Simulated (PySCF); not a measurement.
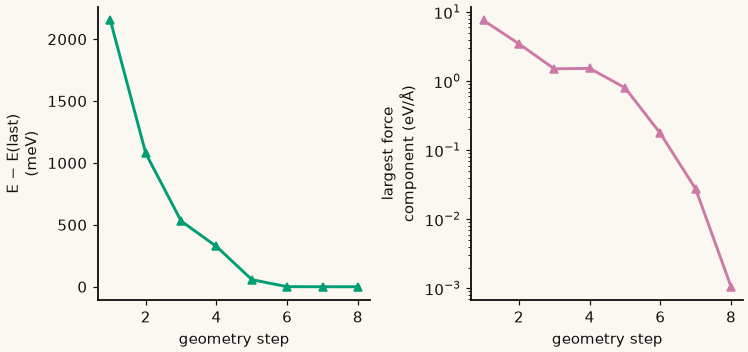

History of a geometry optimisation. The start has point group C2v, which is kept. A held symmetry can leave a saddle point.

- system: OsOH2 molecule, multiplicity 3
- method: UKS-based PBE0, Os def2-TZVP with ECP60, O def2-TZVP, H def2-TZVP; non-relativistic Hamiltonian with scalar-relativistic core potentials; density fitting (PySCF)

Question: How did the optimisation end?

Answer: The optimisation met its thresholds at geometry 8, counting the start as the first. The energy fell by about 2200 meV from the first step to the last. The largest force component goes from about 7.6 eV/Å at the start to 1.1 × 10⁻³ eV/Å at the end.

Question: By which step was nine tenths of the energy gained?

Answer: By step 5 of 8.

Cost: the PySCF run behind this (4 atoms in its input) took 9.9 s of wall time on 4 threads (processor not recorded).
